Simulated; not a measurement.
# Layer-resolved density of states of 2H-MoS₂ under 2H-MoSe₂

The density of states of 2H-MoS₂ under 2H-MoSe₂, projected onto the atoms of each layer (PBE-D3(BJ), 18 × 18 k-points in the plane). Symbols along the top name the layers, the dashed line is the valence edge. The brightest or darkest 1 % of values share one colour.

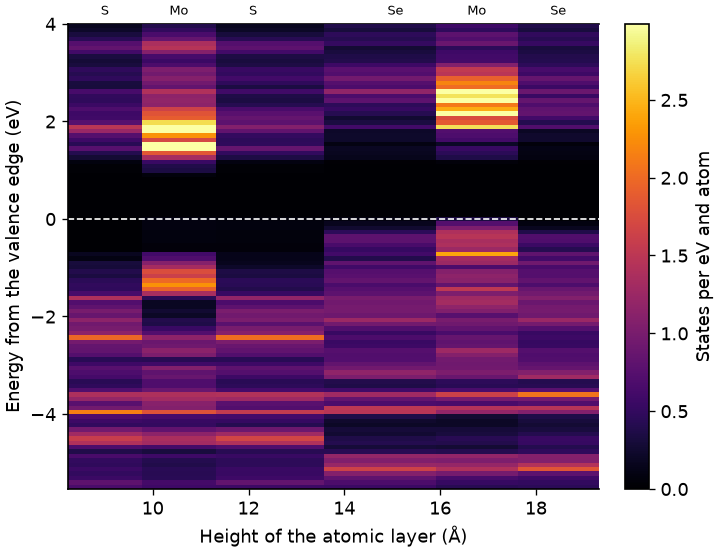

The lower sheet, 2H-MoS₂, has hardly any states from −0.8 to 1.1 eV, the upper one, 2H-MoSe₂, from 0.0 to 1.4 eV. Both edges of 2H-MoSe₂ lie higher, so electrons come to rest in 2H-MoS₂ and holes in 2H-MoSe₂: a staggered (type-II) alignment. Only some of the empty bands were computed, so the map stops below the last of them and may lack states near its top. Both sheets share one cell in the plane, so at least one of them is strained.

Cost of the run (SCF, bands and DOS, PBE-D3(BJ), MoSeS, 6 atoms, k-mesh 18×18×1, cutoff 420 eV): 39 s of wall time on 4 threads of Intel Xeon at 2.50GHz (Skylake/Cascade Lake), shared host.
